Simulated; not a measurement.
**Frequency calculation of C₂HF₂**

The run: frequency calculation of C₂HF₂, multiplicity 2, SMILES [CH]=C(F)F. Method and program: PBE/def2-SVP, UKS.

The geometry was optimised with PBE/def2-SVP. Figures and captions count atoms from 1; the log counts them from 0 in places.

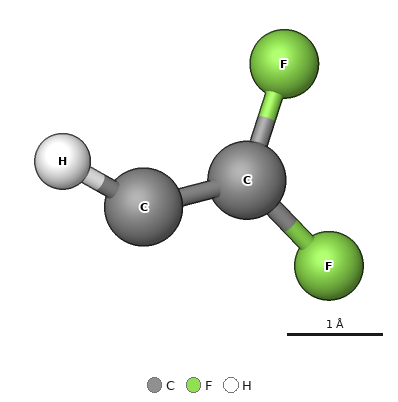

*The structure (ball-and-stick view, seen at a tilt).*

Summary

```tsv
quantity	value
outcome	converged
total energy	−275.881121 hartree
basis functions	61
largest force	0.000 eV/Å
⟨S²⟩	0.758
zero-point energy	0.022581 hartree
dipole moment	1.00 D
wavenumbers, lowest and highest	399 and 3284 cm⁻¹
hardware	1 thread of Intel Xeon (Sapphire Rapids), 64 GiB of memory available, shared host
wall time	24 s
peak memory	0.13 GiB
```

Input file
```yaml
crystal:
  periodic: [false, false, false]
  atoms:
    - {symbol: C, position_ang: [-0.031407, 0.921758, -0.017616]}
    - {symbol: C, position_ang: [0.165432, -0.376610, 0.126001]}
    - {symbol: F, position_ang: [1.057118, -0.920515, 0.944691]}
    - {symbol: F, position_ang: [-0.497480, -1.334123, -0.525535]}
    - {symbol: H, position_ang: [-0.643662, 1.635690, -0.569041]}
basis:
  gaussian:
    orbitals: def2-SVP
hamiltonian:
  xc: pbe
magnetization:
  spin_polarized: true
  initial_magnetization: 1
phonons:
  temperatures:
    t_min: 298.15
    t_max: 298.15
    t_step: 1
```

Run as:
```bash
dft run run.yaml --threads 1 --pin off --max-ram 3480MiB --events-out events.jsonl --progress --plain --runs-dir runs
```

The program's output
```
Functional definition: PBE
  name "PBE"
  parameter kappa = 0.804
  parameter beta = 0.06672455060314922
  exchange = pbe_x(kappa = kappa, mu = beta*pi^2/3)
  correlation = pbe_c(beta = beta)
670 factors; their error is unknown
mean field evaluation 1: about -7503.5239 eV, gradient 2.7e1 eV
mean field evaluation 2: about -7497.1901 eV, gradient 4.1e1 eV
mean field evaluation 4: about -7507.1403 eV, gradient 1.6e0 eV
mean field evaluation 8: about -7507.1499 eV, gradient 1.9e-1 eV
mean field evaluation 16: about -7507.1077 eV, gradient 1.5e-4 eV
mean field -7507.10772072 eV, -275.8811202360 hartree, gradient 4.9e-5 eV, S^2 0.757852; 0 other end points of the search recorded, 0 dependent functions left out
the calculation of the forces begins
reference -7507.10773768 eV, -275.8811208593 hartree; 16, 15 occupied and 45, 46 virtual orbitals, 670 factors
these checks for a lower state are left out or cut short: stability, starts, cluster_reference, orbital_swaps, neighbouring_geometries, increment
670 factors; their error is unknown
mean field -7507.10766368 eV, -275.8811181400 hartree, gradient 1.1e-6 eV, S^2 0.757844; 0 other end points of the search recorded, 0 dependent functions left out
[... from here on the field's lines of each further geometry are left out, up to the last ...]
the calculation of the forces begins
reference -7507.10770737 eV, -275.8811197454 hartree; 16, 15 occupied and 45, 46 virtual orbitals, 670 factors
these checks for a lower state are left out or cut short: stability, starts, cluster_reference, orbital_swaps, neighbouring_geometries, increment
670 factors; their error is unknown
mean field -7507.10769031 eV, -275.8811191186 hartree, gradient 1.6e-6 eV, S^2 0.757855; 0 other end points of the search recorded, 0 dependent functions left out
the calculation of the forces begins
reference -7507.10770727 eV, -275.8811197420 hartree; 16, 15 occupied and 45, 46 virtual orbitals, 670 factors
Total energy: -7507.10773768 eV, -275.8811208593 hartree
Atom 0 at    -0.031407     0.921758    -0.017616 Å, force     0.000006     0.000026    -0.000002 eV/Å
Atom 1 at     0.165432    -0.376610     0.126001 Å, force    -0.000040    -0.000049    -0.000059 eV/Å
Atom 2 at     1.057118    -0.920515     0.944691 Å, force     0.000029     0.000001     0.000040 eV/Å
Atom 3 at    -0.497480    -1.334123    -0.525535 Å, force     0.000007     0.000008     0.000012 eV/Å
Atom 4 at    -0.643662     1.635690    -0.569041 Å, force    -0.000003     0.000015     0.000009 eV/Å
Dipole moment:    -0.108511     0.149710    -0.097001 e Å
Vibrations: 399.46 491.34 537.10 602.99 690.31 949.78 1227.51 1729.64 3283.86 cm⁻¹, zero-point energy 0.614465 eV
```

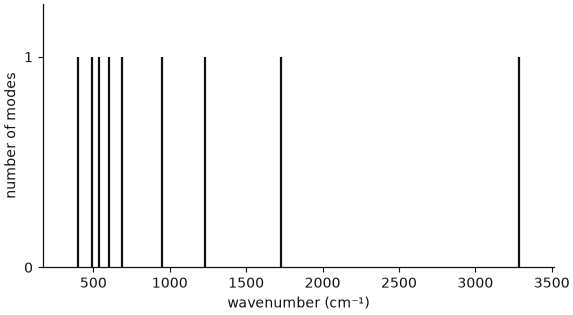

*Harmonic vibrational wavenumbers from the force constants; neighbouring modes closer than 13 cm⁻¹ are counted in one stick.*

9 modes from 399 to 3284 cm⁻¹, none imaginary.

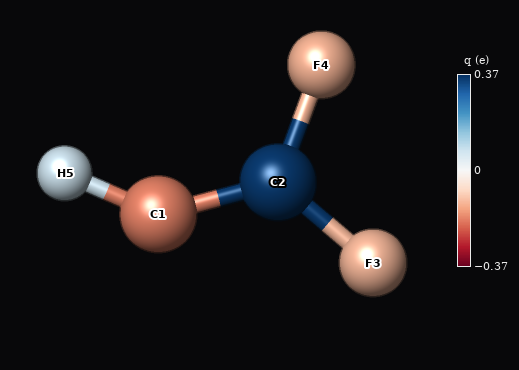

*Mulliken charges, as the colour of each atom (ball-and-stick view, seen on its broad side; atoms are numbered from 1 in the order of the input).*

By element: C −0.18 to +0.35, F −0.13 to −0.12 and H +0.08 e.
